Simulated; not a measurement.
# Geometry relaxation of HfNH2F4

System: HfNH2F4, multiplicity 2.
Method: UKS PBE0/def2-SVP.

The input holds or restrains some coordinates. It belongs to a series of runs on one base structure; here: pulled along the bonds that form and break, towards end B. Figures and captions count atoms from 1; the log counts them from 0 in places.

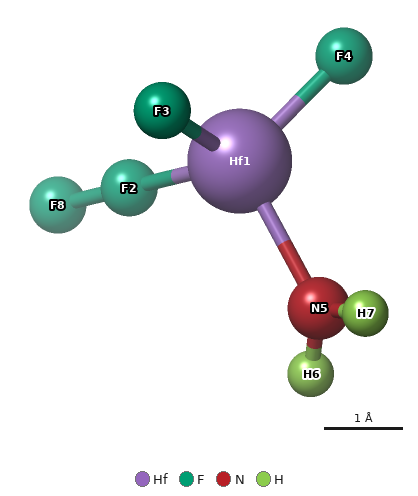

The input geometry (ball-and-stick view, seen at a tilt; atoms are numbered from 1 in the order of the input). Sticks mark near contacts.

**Summary**

```csv
quantity,value
outcome,converged under the restraints of the input
total energy,−13674.2724 eV
mean-field energy,−13674.2724 eV
⟨S²⟩,0.753
"largest force (length of the vector) at the end, held atoms and coordinates included",4.988 eV/Å
hardware,"4 threads of Arm Neoverse V2, 24 GiB of memory available, shared host"
wall time,35 s (CPU time 2.2 min)
peak memory,0.37 GiB
```

**The input**
```yaml
crystal:
  periodic: [false, false, false]
  atoms:
    - { symbol: Hf, position_ang: [0.0, 0.0, 0.0] }
    - { symbol: F, position_ang: [0.0, 0.0, 2.23] }
    - { symbol: F, position_ang: [1.8671, 0.0, -0.6593] }
    - { symbol: F, position_ang: [-0.9326, 1.6157, -0.6593] }
    - { symbol: "N", position_ang: [-1.0409, -1.8034, -0.7359] }
    - { symbol: H, position_ang: [-1.5759, -2.4197, -0.0595] }
    - { symbol: H, position_ang: [-1.0055, -2.0526, -1.7656] }
    - { symbol: F, position_ang: [0.0, 0.0, 3.67] }
magnetization:
  spin_polarized: true
  initial_magnetization: 1
basis:
  gaussian: { orbitals: def2-SVP }
hamiltonian:
  xc: pbe0
relax:
  f_tol: 0.15
  max_steps: 25
  restrain:
    - { distance: [1, 7], at: 1.14, k: 30.0 }
    - { distance: [0, 1], at: 3.18, k: 30.0 }
```

Launched with:
```bash
dft run input.yaml --threads 4 --pin off --max-ram 5120MiB --backend cpu --events-out ev --progress --plain --runs-dir out
```

**Output**
```
The last accepted step is kept in [file] (removed where the run ends without a failure and the disk answers)
Engine: dft, aarch64-unknown-linux-gnu
Functional definition: PBE0
  parameter a = 0.25
  parameter kappa = 0.804
  parameter beta = 0.06672455060314922
  exchange = (1 - a)*pbe_x(kappa = kappa, mu = beta*pi^2/3) + a*exact_x
  correlation = pbe_c(beta = beta)
1165 factors; integrals over basis functions are off by at most 3.4e-4 eV
mean field evaluation 1: about -13663.4620 eV, gradient 5.5e1 eV
mean field evaluation 2: about -13549.0478 eV, gradient 1.7e2 eV
mean field evaluation 4: about -13675.0773 eV, gradient 1.1e1 eV
mean field evaluation 8: about -13675.5189 eV, gradient 1.2e-1 eV
mean field evaluation 16: about -13675.5801 eV, gradient 1.3e-3 eV
mean field -13675.58012376 eV, -502.5682999070 hartree, gradient 5.9e-5 eV, S^2 0.754154; 0 other end points of the search recorded, 0 dependent functions left out
the calculation of the forces begins
reference -13675.58018097 eV, -502.5683020095 hartree; 29, 28 occupied and 83, 84 virtual orbitals, 1165 factors
relax step   1: F+E_penalty+E_count = -13675.58012376 eV  Δ(F+E_penalty+E_count) = +0.000e0 eV  max|allowed force component| = 1.452e1 eV/Å  E_restraint = 14.88750000 eV  max|allowed force component, restraints' pulls added| = 2.809e1 eV/Å  Δτ_max = 0.0000 Å  (36 SCF iters, accepted)
  distance F 1 - F 7 = 1.4400 Å
  distance Hf 0 - F 1 = 2.2300 Å
these checks for a lower state are left out or cut short: starts, cluster_reference, orbital_swaps, neighbouring_geometries, increment
1165 factors; integrals over basis functions are off by at most 4.2e-4 eV
mean field -13674.88263151 eV, -502.5426675395 hartree, gradient 1.2e-5 eV, S^2 0.759562; 0 other end points of the search recorded, 0 dependent functions left out
[... from here on the field's lines of each further geometry are left out, up to the last ...]
relax step   2: F+E_penalty+E_count = -13674.88263151 eV  Δ(F+E_penalty+E_count) = +6.975e-1 eV  max|allowed force component| = 1.045e1 eV/Å  E_restraint = 7.28491272 eV  max|allowed force component, restraints' pulls added| = 1.793e1 eV/Å  Δτ_max = 0.1949 Å  (48 SCF iters, accepted)
relax step   3: F+E_penalty+E_count = -13673.93790894 eV  Δ(F+E_penalty+E_count) = +9.447e-1 eV  max|allowed force component| = 6.894e0 eV/Å  E_restraint = 1.64602054 eV  max|allowed force component, restraints' pulls added| = 8.415e0 eV/Å  Δτ_max = 0.1951 Å  (47 SCF iters, accepted)
relax step   4: F+E_penalty+E_count = -13673.86362178 eV  Δ(F+E_penalty+E_count) = +7.429e-2 eV  max|allowed force component| = 5.737e0 eV/Å  E_restraint = 0.33267574 eV  max|allowed force component, restraints' pulls added| = 2.213e0 eV/Å  Δτ_max = 0.1963 Å  (43 SCF iters, accepted)
relax step   5: F+E_penalty+E_count = -13674.14360740 eV  Δ(F+E_penalty+E_count) = -2.800e-1 eV  max|allowed force component| = 3.819e0 eV/Å  E_restraint = 0.55714397 eV  max|allowed force component, restraints' pulls added| = 2.128e0 eV/Å  Δτ_max = 0.1908 Å  (45 SCF iters, accepted)
relax step   6: F+E_penalty+E_count = -13674.13076896 eV  Δ(F+E_penalty+E_count) = +1.284e-2 eV  max|allowed force component| = 4.493e0 eV/Å  E_restraint = 0.46187214 eV  max|allowed force component, restraints' pulls added| = 1.016e0 eV/Å  Δτ_max = 0.1922 Å  (38 SCF iters, accepted)
relax step   7: F+E_penalty+E_count = -13674.17559822 eV  Δ(F+E_penalty+E_count) = -4.483e-2 eV  max|allowed force component| = 4.719e0 eV/Å  E_restraint = 0.43001163 eV  max|allowed force component, restraints' pulls added| = 7.097e-1 eV/Å  Δτ_max = 0.1998 Å  (42 SCF iters, accepted)
relax step   8: F+E_penalty+E_count = -13674.28411745 eV  Δ(F+E_penalty+E_count) = -1.085e-1 eV  max|allowed force component| = 4.108e0 eV/Å  E_restraint = 0.48299044 eV  max|allowed force component, restraints' pulls added| = 1.318e0 eV/Å  Δτ_max = 0.1903 Å  (40 SCF iters, accepted)
relax step   9: F+E_penalty+E_count = -13674.22481854 eV  Δ(F+E_penalty+E_count) = +5.930e-2 eV  max|allowed force component| = 4.747e0 eV/Å  E_restraint = 0.39518831 eV  max|allowed force component, restraints' pulls added| = 7.364e-1 eV/Å  Δτ_max = 0.1997 Å  (43 SCF iters, accepted)
relax step  10: F+E_penalty+E_count = -13674.25837090 eV  Δ(F+E_penalty+E_count) = -3.355e-2 eV  max|allowed force component| = 4.723e0 eV/Å  E_restraint = 0.38782209 eV  max|allowed force component, restraints' pulls added| = 3.670e-1 eV/Å  Δτ_max = 0.1969 Å  (40 SCF iters, accepted)
relax step  11: F+E_penalty+E_count = -13674.25920189 eV  Δ(F+E_penalty+E_count) = -8.310e-4 eV  max|allowed force component| = 4.831e0 eV/Å  E_restraint = 0.38383219 eV  max|allowed force component, restraints' pulls added| = 2.408e-1 eV/Å  Δτ_max = 0.0783 Å  (37 SCF iters, accepted)
the calculation of the forces begins
reference -13674.27237543 eV, -502.5202410425 hartree; 29, 28 occupied and 83, 84 virtual orbitals, 1165 factors
relax step  12: F+E_penalty+E_count = -13674.27232083 eV  Δ(F+E_penalty+E_count) = -1.312e-2 eV  max|allowed force component| = 4.853e0 eV/Å  E_restraint = 0.39339158 eV  max|allowed force component, restraints' pulls added| = 5.795e-2 eV/Å  Δτ_max = 0.0463 Å  (38 SCF iters, accepted)
  distance F 1 - F 7 = 1.3019 Å
  distance Hf 0 - F 1 = 3.1772 Å
1165 factors; integrals over basis functions are off by at most 5.1e-4 eV
mean field evaluation 128: about -13674.2723 eV, gradient 8.1e-4 eV
```

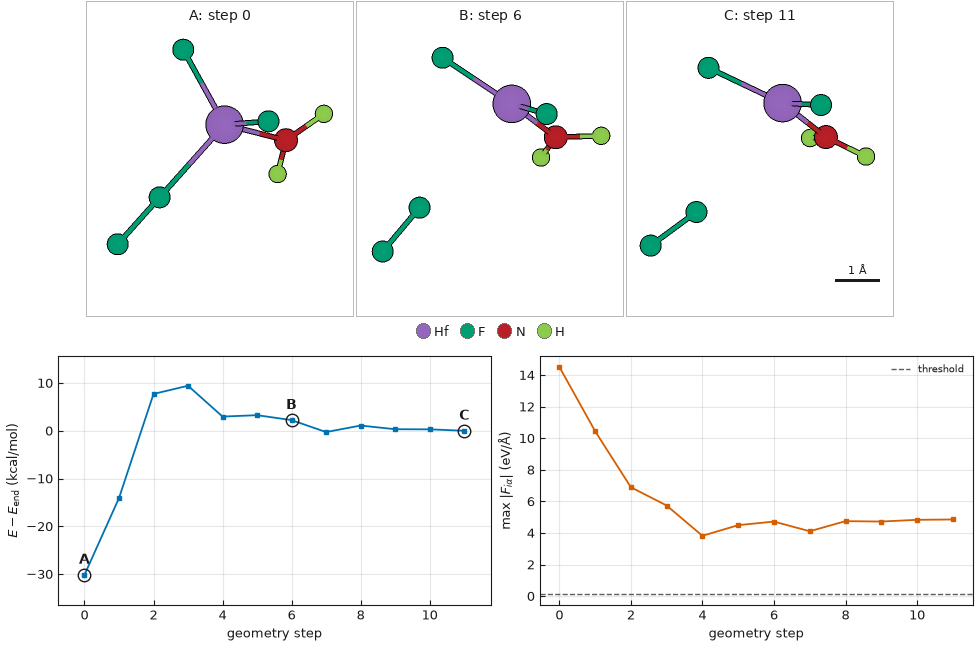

Frames of the restrained relaxation (ball-and-stick view, seen at a tilt) above the curves, on which the letters mark them (the first geometry is step 0 here and step 1 in the log).

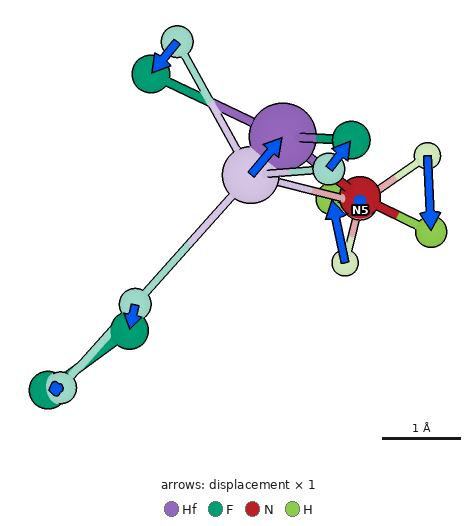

Start (faint) and end (solid) with the displacements as blue arrows, at true length (ball-and-stick view, seen at a tilt). The two geometries are laid on each other by the best rigid fit. After 11 geometry steps the energy has risen by 30.2 kcal/mol. The largest force component goes from 15 to 4.9 eV/Å. The largest move after the best rigid fit is that of H7, 1.00 Å. By element the largest moves are H 1.00 Å, Hf 0.64 Å, F 0.54 Å, N 0.13 Å. Distances before and after: Hf1–F2 2.230 → 3.177 Å, Hf1–N5 2.208 → 2.014 Å, F2–F8 1.440 → 1.302 Å, Hf1–F3 1.980 → 1.919 Å. Bonds break: Hf1–F2 (2.23 → 3.18 Å). Among the angles that change: F3–Hf1–F4 109.5° → 126.7°, H6–N5–H7 120.0° → 107.9°, Hf1–N5–H7 120.0° → 127.9°. (Atoms are counted from 1 in the order of the input.)

```
mean field -13674.27232083 eV, -502.5202390360 hartree, gradient 1.6e-5 eV, S^2 0.752656; 1 other end points of the search recorded, 0 dependent functions left out
the calculation of the forces begins
reference -13674.27237543 eV, -502.5202410425 hartree; 29, 28 occupied and 83, 84 virtual orbitals, 1165 factors
Total energy: -13674.27237543 eV, -502.5202410425 hartree
Atom 0 at     0.023922     0.036843    -0.643434 Å, force     0.012734     0.012608     0.031352 eV/Å
Atom 1 at     0.082334    -0.153043     2.527518 Å, force     0.901364    -0.717400    -4.853478 eV/Å
Atom 2 at     1.876791     0.048995    -1.141570 Å, force    -0.008852    -0.002666     0.020503 eV/Å
Atom 3 at    -1.032303     1.550135    -0.124194 Å, force     0.005926     0.019271     0.008384 eV/Å
Atom 4 at    -0.956690    -1.717077    -0.780109 Å, force    -0.000567     0.002648     0.033781 eV/Å
Atom 5 at    -1.941899    -1.840851    -0.551356 Å, force    -0.022535    -0.025850    -0.010076 eV/Å
Atom 6 at    -0.584071    -2.622401    -1.059666 Å, force     0.009117    -0.007380    -0.010856 eV/Å
Atom 7 at    -0.155883     0.037398     3.793211 Å, force    -0.897187     0.718768     4.780390 eV/Å
Dipole moment:    -0.260787    -0.481361    -0.062395 e Å
```

**Trajectory as extended XYZ (Å, eV, eV/Å), 12 frames, from step=1 to step=12**
```
8
Properties=species:S:1:pos:R:3:forces:R:3 step=1 energy=-13675.58012
Hf    0.0000    0.0000    0.0000   -0.4959  -1.0408   0.4085
F     0.0000    0.0000    2.2300   -0.0394  -0.0049 -14.5196
F     1.8671    0.0000   -0.6593   -2.0430   0.0406   0.6424
F    -0.9326    1.6157   -0.6593    1.0180  -1.6672   0.6655
N    -1.0409   -1.8034   -0.7359    1.2532   2.1189   0.8717
H    -1.5759   -2.4197   -0.0595    0.7377   0.6693  -1.6364
H    -1.0055   -2.0526   -1.7656   -0.4220  -0.0952   1.9042
F     0.0000    0.0000    3.6700   -0.0085  -0.0207  11.6637
8
Properties=species:S:1:pos:R:3:forces:R:3 step=2 energy=-13674.88263
Hf   -0.0099   -0.0185   -0.1938   -0.5564  -1.0054   1.4206
F    -0.0007   -0.0005    2.3412   -0.0316  -0.0082 -10.4459
F     1.8568    0.0005   -0.6601   -0.6380  -0.0152   0.0163
F    -0.9273    1.6078   -0.6597    0.2894  -0.5232   0.0652
N    -1.0299   -1.7851   -0.7306    0.6696   1.1174   0.1453
H    -1.5673   -2.4108   -0.0751    0.6518   0.6542  -1.3378
H    -1.0094   -2.0532   -1.7469   -0.3822  -0.2006   1.5112
F    -0.0001   -0.0003    3.7454   -0.0025  -0.0190   8.6251
8
Properties=species:S:1:pos:R:3:forces:R:3 step=3 energy=-13673.93791
Hf   -0.0221   -0.0395   -0.3874   -0.1076  -0.1360   0.2514
F     0.0020    0.0057    2.5032   -0.0047   0.0155  -6.8941
F     1.8634   -0.0011   -0.6696    0.2982  -0.0773  -0.0343
F    -0.9323    1.6131   -0.6676   -0.2155   0.2272   0.0194
N    -1.0234   -1.7736   -0.7366   -0.1165  -0.1329   0.1438
H    -1.5572   -2.3999   -0.0972    0.4550   0.4695  -0.9980
H    -1.0179   -2.0636   -1.7296   -0.3021  -0.3363   0.7770
F    -0.0003   -0.0010    3.8052   -0.0068  -0.0298   6.7349
8
Properties=species:S:1:pos:R:3:forces:R:3 step=4 energy=-13673.86362
Hf   -0.0188   -0.0235   -0.5830    0.2264   0.4969  -0.0253
F     0.0298    0.0488    2.6244    0.1141   0.2025  -5.7367
F     1.9288   -0.0218   -0.6515   -0.7461  -0.0545   0.0221
F    -0.9879    1.6673   -0.6319    0.3392  -0.6834   0.0850
N    -1.0332   -1.7853   -0.7750    0.2762   0.4464  -0.0181
H    -1.5636   -2.3848   -0.1440    0.0203   0.0625  -0.2107
H    -1.0436   -2.1587   -1.7277   -0.1096  -0.2585   0.1916
F     0.0008   -0.0018    3.9092   -0.1204  -0.2119   5.6922
8
Properties=species:S:1:pos:R:3:forces:R:3 step=5 energy=-13674.14361
Hf   -0.0248    0.0069   -0.5898   -0.0810  -0.0664   0.1962
F    -0.0233   -0.0414    2.5861   -0.2069  -0.2063  -3.8193
F     1.8944   -0.0364   -0.6789   -0.0779  -0.0022  -0.0534
F    -1.0047    1.6602   -0.5732    0.0235  -0.0568   0.0772
N    -1.0374   -1.7447   -0.7940    0.2852  -0.2984  -0.7594
H    -1.6479   -2.2653   -0.1597    0.0421   0.1225  -0.3144
H    -0.9010   -2.2778   -1.6842   -0.1969   0.2948   1.0417
F     0.0570    0.0385    3.9140    0.2118   0.2128   3.6314
8
Properties=species:S:1:pos:R:3:forces:R:3 step=6 energy=-13674.13077
Hf   -0.0384    0.0148   -0.6004   -0.0477   0.0213   0.0989
F     0.0560    0.0051    2.5729    0.0726   0.1016  -4.4934
F     1.8761   -0.0210   -0.7067    0.0189  -0.0271  -0.0688
F    -1.0254    1.6590   -0.5347   -0.0374  -0.0045   0.1018
N    -1.0371   -1.7393   -0.7964    0.1017  -0.6233  -0.4609
H    -1.7752   -2.1695   -0.2178    0.3525   0.2190  -0.5623
H    -0.7697   -2.3761   -1.5840   -0.3738   0.4248   1.0160
F     0.0259   -0.0330    3.8874   -0.0869  -0.1116   4.3687
8
Properties=species:S:1:pos:R:3:forces:R:3 step=7 energy=-13674.17560
Hf   -0.0084    0.0184   -0.6180   -0.0835   0.0996   0.0648
F    -0.0159    0.0139    2.5584    0.0986   0.1337  -4.7194
F     1.8902   -0.0323   -0.9056   -0.0997  -0.0166  -0.0366
F    -0.9932    1.6527   -0.3666    0.0589  -0.1586   0.0676
N    -1.0115   -1.7369   -0.7787    0.1583  -0.3685  -0.2955
H    -1.8034   -2.1135   -0.2431    0.2593   0.1437  -0.4109
H    -0.7070   -2.4274   -1.4926   -0.3037   0.3179   0.7097
F    -0.0385   -0.0348    3.8666   -0.0883  -0.1513   4.6203
8
Properties=species:S:1:pos:R:3:forces:R:3 step=8 energy=-13674.28412
Hf   -0.0017    0.0308   -0.6473   -0.0067   0.3207   0.2242
F     0.0598   -0.0459    2.5358    0.6513  -0.2083  -4.1077
F     1.8814   -0.0317   -1.0576   -0.3375   0.0099   0.0166
F    -0.9922    1.6333   -0.1933    0.2487  -0.4569  -0.0940
N    -0.9798   -1.7372   -0.7588   -0.2975  -0.3403  -0.1066
H    -1.8894   -2.0180   -0.3472    0.7179   0.1605  -0.4459
H    -0.6116   -2.5050   -1.3474   -0.3265   0.3194   0.5267
F    -0.1542    0.0137    3.8363   -0.6498   0.1950   3.9867
8
Properties=species:S:1:pos:R:3:forces:R:3 step=9 energy=-13674.22482
Hf    0.0853    0.0113   -0.6581   -0.4556   0.2154   0.1955
F     0.0976   -0.0961    2.5192    1.1192  -0.5113  -4.7469
F     1.9521    0.0676   -1.1350   -0.0891  -0.0741  -0.0009
F    -1.0460    1.4600   -0.1097    0.2358   0.0011  -0.0387
N    -1.0027   -1.6817   -0.7743    0.5271  -0.7364  -0.2925
H    -1.9392   -1.8940   -0.4375   -0.0762   0.1893   0.0082
H    -0.6319   -2.5628   -1.1636   -0.1504   0.4166   0.1955
F    -0.2029    0.0357    3.7795   -1.1108   0.4994   4.6798
8
Properties=species:S:1:pos:R:3:forces:R:3 step=10 energy=-13674.25837
Hf    0.0120    0.0378   -0.6543    0.3686  -0.1900  -0.0430
F     0.1379   -0.1450    2.5166    1.2115  -0.8031  -4.7225
F     1.8749    0.0506   -1.1327   -0.1222   0.0327   0.0470
F    -1.0375    1.5107   -0.0415   -0.1357   0.2062   0.0485
N    -0.9447   -1.7256   -0.7949   -0.1868   0.0216   0.0428
H    -1.9463   -1.8015   -0.6111    0.0449  -0.0715   0.0035
H    -0.5956   -2.6545   -1.0193    0.0327   0.0045  -0.0341
F    -0.1885    0.0676    3.7577   -1.2131   0.7996   4.6580
8
Properties=species:S:1:pos:R:3:forces:R:3 step=11 energy=-13674.25920
Hf    0.0170    0.0449   -0.6680    0.2428  -0.1085   0.0161
F     0.1002   -0.1608    2.5018    1.0679  -0.7625  -4.8309
F     1.8829    0.0532   -1.1265   -0.0781   0.0200   0.0177
F    -1.0337    1.5329   -0.0862   -0.0842   0.1396   0.0292
N    -0.9447   -1.7187   -0.7759   -0.0365   0.0639   0.0078
H    -1.9288   -1.8151   -0.5361   -0.1116  -0.0541   0.0198
H    -0.5989   -2.6359   -1.0434    0.0652  -0.0611  -0.0283
F    -0.1817    0.0396    3.7549   -1.0655   0.7628   4.7686
8
Properties=species:S:1:pos:R:3:forces:R:3 step=12 energy=-13674.27232
Hf    0.0239    0.0368   -0.6434    0.0127   0.0126   0.0314
F     0.0823   -0.1530    2.5275    0.9014  -0.7174  -4.8535
F     1.8768    0.0490   -1.1416   -0.0089  -0.0027   0.0205
F    -1.0323    1.5501   -0.1242    0.0059   0.0193   0.0084
N    -0.9567   -1.7171   -0.7801   -0.0006   0.0026   0.0338
H    -1.9419   -1.8409   -0.5514   -0.0225  -0.0259  -0.0101
H    -0.5841   -2.6224   -1.0597    0.0091  -0.0074  -0.0109
F    -0.1559    0.0374    3.7932   -0.8972   0.7188   4.7804
```
